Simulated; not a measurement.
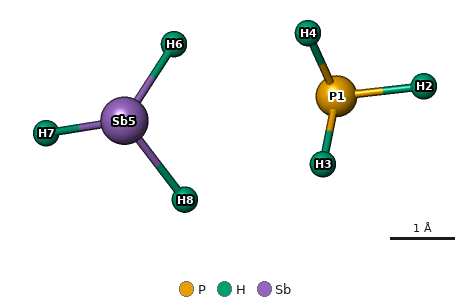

Fig. 1: The starting structure (ball-and-stick view, seen at a tilt; atoms are numbered from 1 in the order of the input). Sticks mark near contacts. Bond lengths as drawn: H–P 1.44 Å and H–Sb 1.74 Å.

# SbPH6: molecular dynamics (part 1 of 2)

The run: molecular dynamics of SbPH6. Method and program: RKS revPBE/def2-SVP.

It belongs to a series of runs on one base structure; here: dynamics from the start. Figures and captions count atoms from 1; the log counts them from 0 in places.

### Log
```
Engine: dft, aarch64-unknown-linux-gnu
Functional definition: revPBE
  parameter kappa = 1.245
  parameter beta = 0.06672455060314922
  exchange = pbe_x(kappa = kappa, mu = beta*pi^2/3)
  correlation = pbe_c(beta = beta)
these checks for a lower state are left out or cut short: stability, starts, cluster_reference, orbital_swaps, neighbouring_geometries, increment
871 factors; their error is unknown
mean field evaluation 1: about -15918.6183 eV, gradient 1.5e1 eV
mean field evaluation 2: about -15918.8459 eV, gradient 1.3e1 eV
mean field evaluation 4: about -15919.5707 eV, gradient 6.8e-1 eV
mean field evaluation 8: about -15919.5596 eV, gradient 1.1e-2 eV
mean field evaluation 16: about -15919.5596 eV, gradient 2.3e-6 eV
mean field -15919.55957217 eV, -585.0330236123 hartree, gradient 2.3e-6 eV, S^2 0.000000; 0 other end points of the search recorded, 0 dependent functions left out
the calculation of the forces begins
reference -15919.55962006 eV, -585.0330253720 hartree; 22, 22 occupied and 52, 52 virtual orbitals, 871 factors
md step     0: t =     0.00 fs  T =    87.5 K  F+E_penalty+E_count = -15919.55957217 eV  E_kin = 0.090482 eV  (14 SCF iters)
these checks for a lower state are left out or cut short: stability, starts, cluster_reference, orbital_swaps, neighbouring_geometries, increment
871 factors; their error is unknown
mean field -15919.55876524 eV, -585.0329939580 hartree, gradient 1.1e-6 eV, S^2 0.000000; 0 other end points of the search recorded, 0 dependent functions left out
the calculation of the forces begins
reference -15919.55881310 eV, -585.0329957171 hartree; 22, 22 occupied and 52, 52 virtual orbitals, 871 factors
md step     1: t =     0.50 fs  T =    85.3 K  F+E_penalty+E_count = -15919.55876524 eV  E_kin = 0.088186 eV  (19 SCF iters)
[... from here on the SCF iterations and repeated set-up lines of each step are left out, up to the last step ...]
md step     2: t =     1.00 fs  T =    71.3 K  F+E_penalty+E_count = -15919.55702412 eV  E_kin = 0.073721 eV  (19 SCF iters)
md step     3: t =     1.50 fs  T =    61.2 K  F+E_penalty+E_count = -15919.55499843 eV  E_kin = 0.063242 eV  (11 SCF iters)
md step     4: t =     2.00 fs  T =    61.1 K  F+E_penalty+E_count = -15919.55285112 eV  E_kin = 0.063185 eV  (11 SCF iters)
md step     5: t =     2.50 fs  T =    69.7 K  F+E_penalty+E_count = -15919.55038497 eV  E_kin = 0.072071 eV  (11 SCF iters)
md step     6: t =     3.00 fs  T =    68.7 K  F+E_penalty+E_count = -15919.54788301 eV  E_kin = 0.071021 eV  (11 SCF iters)
md step     7: t =     3.50 fs  T =    82.4 K  F+E_penalty+E_count = -15919.54510424 eV  E_kin = 0.085255 eV  (11 SCF iters)
md step     8: t =     4.00 fs  T =    76.6 K  F+E_penalty+E_count = -15919.54212246 eV  E_kin = 0.079217 eV  (11 SCF iters)
md step     9: t =     4.50 fs  T =    83.7 K  F+E_penalty+E_count = -15919.53925820 eV  E_kin = 0.086513 eV  (11 SCF iters)
md step    10: t =     5.00 fs  T =    77.5 K  F+E_penalty+E_count = -15919.53610465 eV  E_kin = 0.080096 eV  (12 SCF iters)
md step    11: t =     5.50 fs  T =    80.0 K  F+E_penalty+E_count = -15919.53285938 eV  E_kin = 0.082770 eV  (11 SCF iters)
md step    12: t =     6.00 fs  T =    85.2 K  F+E_penalty+E_count = -15919.52962285 eV  E_kin = 0.088083 eV  (12 SCF iters)
md step    13: t =     6.50 fs  T =    87.4 K  F+E_penalty+E_count = -15919.52678640 eV  E_kin = 0.090353 eV  (12 SCF iters)
md step    14: t =     7.00 fs  T =    87.2 K  F+E_penalty+E_count = -15919.52395416 eV  E_kin = 0.090173 eV  (11 SCF iters)
md step    15: t =     7.50 fs  T =    72.9 K  F+E_penalty+E_count = -15919.52122881 eV  E_kin = 0.075336 eV  (11 SCF iters)
md step    16: t =     8.00 fs  T =    67.2 K  F+E_penalty+E_count = -15919.51922537 eV  E_kin = 0.069512 eV  (11 SCF iters)
md step    17: t =     8.50 fs  T =    75.5 K  F+E_penalty+E_count = -15919.51757864 eV  E_kin = 0.078044 eV  (12 SCF iters)
md step    18: t =     9.00 fs  T =    73.7 K  F+E_penalty+E_count = -15919.51622954 eV  E_kin = 0.076198 eV  (18 SCF iters)
md step    19: t =     9.50 fs  T =    76.4 K  F+E_penalty+E_count = -15919.51529621 eV  E_kin = 0.078959 eV  (12 SCF iters)
md step    20: t =    10.00 fs  T =    76.6 K  F+E_penalty+E_count = -15919.51551965 eV  E_kin = 0.079193 eV  (11 SCF iters)
md step    21: t =    10.50 fs  T =    80.7 K  F+E_penalty+E_count = -15919.51703307 eV  E_kin = 0.083495 eV  (11 SCF iters)
md step    22: t =    11.00 fs  T =    82.0 K  F+E_penalty+E_count = -15919.51882456 eV  E_kin = 0.084746 eV  (12 SCF iters)
md step    23: t =    11.50 fs  T =    87.2 K  F+E_penalty+E_count = -15919.52106199 eV  E_kin = 0.090166 eV  (18 SCF iters)
md step    24: t =    12.00 fs  T =    85.4 K  F+E_penalty+E_count = -15919.52421380 eV  E_kin = 0.088353 eV  (18 SCF iters)
md step    25: t =    12.50 fs  T =    97.9 K  F+E_penalty+E_count = -15919.52773774 eV  E_kin = 0.101266 eV  (18 SCF iters)
md step    26: t =    13.00 fs  T =   115.6 K  F+E_penalty+E_count = -15919.53130418 eV  E_kin = 0.119504 eV  (18 SCF iters)
md step    27: t =    13.50 fs  T =   123.9 K  F+E_penalty+E_count = -15919.53451335 eV  E_kin = 0.128164 eV  (18 SCF iters)
md step    28: t =    14.00 fs  T =   117.6 K  F+E_penalty+E_count = -15919.53661270 eV  E_kin = 0.121603 eV  (18 SCF iters)
md step    29: t =    14.50 fs  T =   125.7 K  F+E_penalty+E_count = -15919.53749493 eV  E_kin = 0.129970 eV  (18 SCF iters)
md step    30: t =    15.00 fs  T =   106.9 K  F+E_penalty+E_count = -15919.53785801 eV  E_kin = 0.110513 eV  (18 SCF iters)
md step    31: t =    15.50 fs  T =   105.5 K  F+E_penalty+E_count = -15919.53871050 eV  E_kin = 0.109055 eV  (18 SCF iters)
md step    32: t =    16.00 fs  T =   102.4 K  F+E_penalty+E_count = -15919.53961371 eV  E_kin = 0.105918 eV  (11 SCF iters)
md step    33: t =    16.50 fs  T =    96.1 K  F+E_penalty+E_count = -15919.54029353 eV  E_kin = 0.099396 eV  (11 SCF iters)
md step    34: t =    17.00 fs  T =    87.9 K  F+E_penalty+E_count = -15919.54112627 eV  E_kin = 0.090852 eV  (11 SCF iters)
md step    35: t =    17.50 fs  T =    77.0 K  F+E_penalty+E_count = -15919.54219013 eV  E_kin = 0.079669 eV  (11 SCF iters)
md step    36: t =    18.00 fs  T =    79.7 K  F+E_penalty+E_count = -15919.54265495 eV  E_kin = 0.082412 eV  (19 SCF iters)
md step    37: t =    18.50 fs  T =    97.1 K  F+E_penalty+E_count = -15919.54238640 eV  E_kin = 0.100420 eV  (18 SCF iters)
md step    38: t =    19.00 fs  T =    93.7 K  F+E_penalty+E_count = -15919.54119436 eV  E_kin = 0.096884 eV  (18 SCF iters)
md step    39: t =    19.50 fs  T =    89.5 K  F+E_penalty+E_count = -15919.53929433 eV  E_kin = 0.092513 eV  (18 SCF iters)
md step    40: t =    20.00 fs  T =    87.9 K  F+E_penalty+E_count = -15919.53640903 eV  E_kin = 0.090876 eV  (18 SCF iters)
md step    41: t =    20.50 fs  T =    83.3 K  F+E_penalty+E_count = -15919.53294905 eV  E_kin = 0.086149 eV  (18 SCF iters)
md step    42: t =    21.00 fs  T =    72.0 K  F+E_penalty+E_count = -15919.53023605 eV  E_kin = 0.074411 eV  (11 SCF iters)
md step    43: t =    21.50 fs  T =    82.5 K  F+E_penalty+E_count = -15919.52873435 eV  E_kin = 0.085348 eV  (11 SCF iters)
md step    44: t =    22.00 fs  T =    79.0 K  F+E_penalty+E_count = -15919.52801816 eV  E_kin = 0.081654 eV  (18 SCF iters)
md step    45: t =    22.50 fs  T =    73.9 K  F+E_penalty+E_count = -15919.52699770 eV  E_kin = 0.076430 eV  (18 SCF iters)
md step    46: t =    23.00 fs  T =    77.0 K  F+E_penalty+E_count = -15919.52553493 eV  E_kin = 0.079614 eV  (18 SCF iters)
md step    47: t =    23.50 fs  T =    70.5 K  F+E_penalty+E_count = -15919.52480428 eV  E_kin = 0.072921 eV  (18 SCF iters)
md step    48: t =    24.00 fs  T =    70.8 K  F+E_penalty+E_count = -15919.52454943 eV  E_kin = 0.073188 eV  (18 SCF iters)
md step    49: t =    24.50 fs  T =    65.0 K  F+E_penalty+E_count = -15919.52390650 eV  E_kin = 0.067201 eV  (18 SCF iters)
md step    50: t =    25.00 fs  T =    61.1 K  F+E_penalty+E_count = -15919.52397003 eV  E_kin = 0.063214 eV  (18 SCF iters)
md step    51: t =    25.50 fs  T =    57.6 K  F+E_penalty+E_count = -15919.52461064 eV  E_kin = 0.059556 eV  (11 SCF iters)
md step    52: t =    26.00 fs  T =    67.0 K  F+E_penalty+E_count = -15919.52614533 eV  E_kin = 0.069331 eV  (11 SCF iters)
md step    53: t =    26.50 fs  T =    72.4 K  F+E_penalty+E_count = -15919.52842340 eV  E_kin = 0.074866 eV  (12 SCF iters)
md step    54: t =    27.00 fs  T =    64.9 K  F+E_penalty+E_count = -15919.53025351 eV  E_kin = 0.067103 eV  (19 SCF iters)
md step    55: t =    27.50 fs  T =    66.2 K  F+E_penalty+E_count = -15919.53138665 eV  E_kin = 0.068412 eV  (19 SCF iters)
md step    56: t =    28.00 fs  T =    76.1 K  F+E_penalty+E_count = -15919.53200802 eV  E_kin = 0.078649 eV  (19 SCF iters)
md step    57: t =    28.50 fs  T =    80.4 K  F+E_penalty+E_count = -15919.53202368 eV  E_kin = 0.083151 eV  (19 SCF iters)
md step    58: t =    29.00 fs  T =    86.9 K  F+E_penalty+E_count = -15919.53178722 eV  E_kin = 0.089845 eV  (19 SCF iters)
md step    59: t =    29.50 fs  T =    75.8 K  F+E_penalty+E_count = -15919.53175295 eV  E_kin = 0.078425 eV  (19 SCF iters)
md step    60: t =    30.00 fs  T =    69.6 K  F+E_penalty+E_count = -15919.53220838 eV  E_kin = 0.072003 eV  (19 SCF iters)
md step    61: t =    30.50 fs  T =    71.7 K  F+E_penalty+E_count = -15919.53279877 eV  E_kin = 0.074147 eV  (19 SCF iters)
md step    62: t =    31.00 fs  T =    92.6 K  F+E_penalty+E_count = -15919.53351539 eV  E_kin = 0.095774 eV  (18 SCF iters)
md step    63: t =    31.50 fs  T =    89.6 K  F+E_penalty+E_count = -15919.53418359 eV  E_kin = 0.092695 eV  (18 SCF iters)
md step    64: t =    32.00 fs  T =   102.8 K  F+E_penalty+E_count = -15919.53434415 eV  E_kin = 0.106323 eV  (18 SCF iters)
md step    65: t =    32.50 fs  T =   108.0 K  F+E_penalty+E_count = -15919.53334058 eV  E_kin = 0.111681 eV  (18 SCF iters)
md step    66: t =    33.00 fs  T =   109.7 K  F+E_penalty+E_count = -15919.53062254 eV  E_kin = 0.113471 eV  (19 SCF iters)
md step    67: t =    33.50 fs  T =   112.5 K  F+E_penalty+E_count = -15919.52553070 eV  E_kin = 0.116384 eV  (19 SCF iters)
md step    68: t =    34.00 fs  T =   111.4 K  F+E_penalty+E_count = -15919.51805070 eV  E_kin = 0.115248 eV  (19 SCF iters)
md step    69: t =    34.50 fs  T =   108.6 K  F+E_penalty+E_count = -15919.50932096 eV  E_kin = 0.112263 eV  (19 SCF iters)
md step    70: t =    35.00 fs  T =    95.2 K  F+E_penalty+E_count = -15919.50072236 eV  E_kin = 0.098469 eV  (19 SCF iters)
md step    71: t =    35.50 fs  T =    74.4 K  F+E_penalty+E_count = -15919.49364043 eV  E_kin = 0.076945 eV  (19 SCF iters)
md step    72: t =    36.00 fs  T =    68.7 K  F+E_penalty+E_count = -15919.48893199 eV  E_kin = 0.071063 eV  (20 SCF iters)
md step    73: t =    36.50 fs  T =    74.0 K  F+E_penalty+E_count = -15919.48692375 eV  E_kin = 0.076555 eV  (20 SCF iters)
md step    74: t =    37.00 fs  T =    69.3 K  F+E_penalty+E_count = -15919.48685125 eV  E_kin = 0.071668 eV  (19 SCF iters)
md step    75: t =    37.50 fs  T =    79.7 K  F+E_penalty+E_count = -15919.48678519 eV  E_kin = 0.082406 eV  (19 SCF iters)
md step    76: t =    38.00 fs  T =    78.9 K  F+E_penalty+E_count = -15919.48669740 eV  E_kin = 0.081615 eV  (19 SCF iters)
md step    77: t =    38.50 fs  T =    82.9 K  F+E_penalty+E_count = -15919.48729393 eV  E_kin = 0.085765 eV  (19 SCF iters)
md step    78: t =    39.00 fs  T =    81.8 K  F+E_penalty+E_count = -15919.48796202 eV  E_kin = 0.084575 eV  (19 SCF iters)
md step    79: t =    39.50 fs  T =    86.3 K  F+E_penalty+E_count = -15919.48918071 eV  E_kin = 0.089275 eV  (19 SCF iters)
md step    80: t =    40.00 fs  T =    78.0 K  F+E_penalty+E_count = -15919.49126728 eV  E_kin = 0.080643 eV  (19 SCF iters)
md step    81: t =    40.50 fs  T =    82.5 K  F+E_penalty+E_count = -15919.49395484 eV  E_kin = 0.085300 eV  (19 SCF iters)
md step    82: t =    41.00 fs  T =    78.2 K  F+E_penalty+E_count = -15919.49797420 eV  E_kin = 0.080830 eV  (19 SCF iters)
md step    83: t =    41.50 fs  T =    72.6 K  F+E_penalty+E_count = -15919.50319465 eV  E_kin = 0.075030 eV  (20 SCF iters)
md step    84: t =    42.00 fs  T =    75.2 K  F+E_penalty+E_count = -15919.50993221 eV  E_kin = 0.077736 eV  (20 SCF iters)
md step    85: t =    42.50 fs  T =    84.4 K  F+E_penalty+E_count = -15919.51854706 eV  E_kin = 0.087265 eV  (20 SCF iters)
md step    86: t =    43.00 fs  T =   100.2 K  F+E_penalty+E_count = -15919.52760597 eV  E_kin = 0.103582 eV  (19 SCF iters)
md step    87: t =    43.50 fs  T =   108.5 K  F+E_penalty+E_count = -15919.53593602 eV  E_kin = 0.112196 eV  (18 SCF iters)
md step    88: t =    44.00 fs  T =   112.5 K  F+E_penalty+E_count = -15919.54196792 eV  E_kin = 0.116321 eV  (18 SCF iters)
md step    89: t =    44.50 fs  T =   117.3 K  F+E_penalty+E_count = -15919.54450226 eV  E_kin = 0.121258 eV  (18 SCF iters)
md step    90: t =    45.00 fs  T =   123.2 K  F+E_penalty+E_count = -15919.54377849 eV  E_kin = 0.127426 eV  (18 SCF iters)
md step    91: t =    45.50 fs  T =   110.1 K  F+E_penalty+E_count = -15919.54017122 eV  E_kin = 0.113815 eV  (18 SCF iters)
md step    92: t =    46.00 fs  T =   112.4 K  F+E_penalty+E_count = -15919.53416628 eV  E_kin = 0.116184 eV  (19 SCF iters)
md step    93: t =    46.50 fs  T =    96.1 K  F+E_penalty+E_count = -15919.52640273 eV  E_kin = 0.099333 eV  (19 SCF iters)
md step    94: t =    47.00 fs  T =    83.2 K  F+E_penalty+E_count = -15919.51794192 eV  E_kin = 0.086078 eV  (19 SCF iters)
md step    95: t =    47.50 fs  T =    80.0 K  F+E_penalty+E_count = -15919.51059989 eV  E_kin = 0.082717 eV  (19 SCF iters)
md step    96: t =    48.00 fs  T =    80.8 K  F+E_penalty+E_count = -15919.50429869 eV  E_kin = 0.083596 eV  (19 SCF iters)
md step    97: t =    48.50 fs  T =    82.4 K  F+E_penalty+E_count = -15919.49870766 eV  E_kin = 0.085227 eV  (19 SCF iters)
md step    98: t =    49.00 fs  T =    79.5 K  F+E_penalty+E_count = -15919.49540934 eV  E_kin = 0.082181 eV  (19 SCF iters)
md step    99: t =    49.50 fs  T =    75.2 K  F+E_penalty+E_count = -15919.49482319 eV  E_kin = 0.077797 eV  (19 SCF iters)
md step   100: t =    50.00 fs  T =    70.1 K  F+E_penalty+E_count = -15919.49590328 eV  E_kin = 0.072453 eV  (19 SCF iters)
md step   101: t =    50.50 fs  T =    80.0 K  F+E_penalty+E_count = -15919.49830891 eV  E_kin = 0.082725 eV  (19 SCF iters)
md step   102: t =    51.00 fs  T =    87.5 K  F+E_penalty+E_count = -15919.50200275 eV  E_kin = 0.090510 eV  (19 SCF iters)
md step   103: t =    51.50 fs  T =    96.6 K  F+E_penalty+E_count = -15919.50564059 eV  E_kin = 0.099933 eV  (19 SCF iters)
md step   104: t =    52.00 fs  T =    91.5 K  F+E_penalty+E_count = -15919.50762239 eV  E_kin = 0.094579 eV  (19 SCF iters)
md step   105: t =    52.50 fs  T =   102.8 K  F+E_penalty+E_count = -15919.50772101 eV  E_kin = 0.106311 eV  (19 SCF iters)
md step   106: t =    53.00 fs  T =    99.8 K  F+E_penalty+E_count = -15919.50709631 eV  E_kin = 0.103152 eV  (19 SCF iters)
md step   107: t =    53.50 fs  T =   102.2 K  F+E_penalty+E_count = -15919.50663593 eV  E_kin = 0.105718 eV  (19 SCF iters)
md step   108: t =    54.00 fs  T =   117.3 K  F+E_penalty+E_count = -15919.50602321 eV  E_kin = 0.121322 eV  (19 SCF iters)
md step   109: t =    54.50 fs  T =   113.0 K  F+E_penalty+E_count = -15919.50488650 eV  E_kin = 0.116874 eV  (19 SCF iters)
md step   110: t =    55.00 fs  T =   112.9 K  F+E_penalty+E_count = -15919.50421792 eV  E_kin = 0.116784 eV  (19 SCF iters)
md step   111: t =    55.50 fs  T =   126.9 K  F+E_penalty+E_count = -15919.50380115 eV  E_kin = 0.131181 eV  (19 SCF iters)
md step   112: t =    56.00 fs  T =   130.6 K  F+E_penalty+E_count = -15919.50350387 eV  E_kin = 0.135042 eV  (19 SCF iters)
md step   113: t =    56.50 fs  T =   133.8 K  F+E_penalty+E_count = -15919.50484620 eV  E_kin = 0.138374 eV  (19 SCF iters)
md step   114: t =    57.00 fs  T =   134.9 K  F+E_penalty+E_count = -15919.50748285 eV  E_kin = 0.139452 eV  (19 SCF iters)
md step   115: t =    57.50 fs  T =   127.1 K  F+E_penalty+E_count = -15919.51018478 eV  E_kin = 0.131399 eV  (19 SCF iters)
md step   116: t =    58.00 fs  T =   127.9 K  F+E_penalty+E_count = -15919.51244918 eV  E_kin = 0.132211 eV  (19 SCF iters)
md step   117: t =    58.50 fs  T =   118.9 K  F+E_penalty+E_count = -15919.51454128 eV  E_kin = 0.122909 eV  (19 SCF iters)
md step   118: t =    59.00 fs  T =   126.7 K  F+E_penalty+E_count = -15919.51666500 eV  E_kin = 0.130978 eV  (19 SCF iters)
md step   119: t =    59.50 fs  T =   139.7 K  F+E_penalty+E_count = -15919.51811857 eV  E_kin = 0.144503 eV  (19 SCF iters)
md step   120: t =    60.00 fs  T =   129.0 K  F+E_penalty+E_count = -15919.51865818 eV  E_kin = 0.133392 eV  (19 SCF iters)
md step   121: t =    60.50 fs  T =   116.9 K  F+E_penalty+E_count = -15919.51856614 eV  E_kin = 0.120882 eV  (19 SCF iters)
md step   122: t =    61.00 fs  T =   108.0 K  F+E_penalty+E_count = -15919.51730474 eV  E_kin = 0.111685 eV  (19 SCF iters)
md step   123: t =    61.50 fs  T =   114.9 K  F+E_penalty+E_count = -15919.51451761 eV  E_kin = 0.118803 eV  (19 SCF iters)
md step   124: t =    62.00 fs  T =   114.5 K  F+E_penalty+E_count = -15919.51043333 eV  E_kin = 0.118398 eV  (19 SCF iters)
md step   125: t =    62.50 fs  T =    89.3 K  F+E_penalty+E_count = -15919.50572457 eV  E_kin = 0.092303 eV  (19 SCF iters)
md step   126: t =    63.00 fs  T =    95.3 K  F+E_penalty+E_count = -15919.50115379 eV  E_kin = 0.098563 eV  (19 SCF iters)
md step   127: t =    63.50 fs  T =    95.8 K  F+E_penalty+E_count = -15919.49766071 eV  E_kin = 0.099076 eV  (19 SCF iters)
md step   128: t =    64.00 fs  T =   107.1 K  F+E_penalty+E_count = -15919.49531216 eV  E_kin = 0.110702 eV  (19 SCF iters)
md step   129: t =    64.50 fs  T =   115.2 K  F+E_penalty+E_count = -15919.49317517 eV  E_kin = 0.119126 eV  (19 SCF iters)
```

Cost: the revPBE/def2-SVP dynamics run behind this (8 atoms in its input) took 4.3 min on one thread of Arm Neoverse N1, with a peak memory of 0.095 GiB. Command: `dft run input.yaml --threads 1 --pin off --max-ram 2048MiB --backend cpu --events-out ev --progress --plain --runs-dir out`. The host was shared, so the time is rough. The program was a development build.
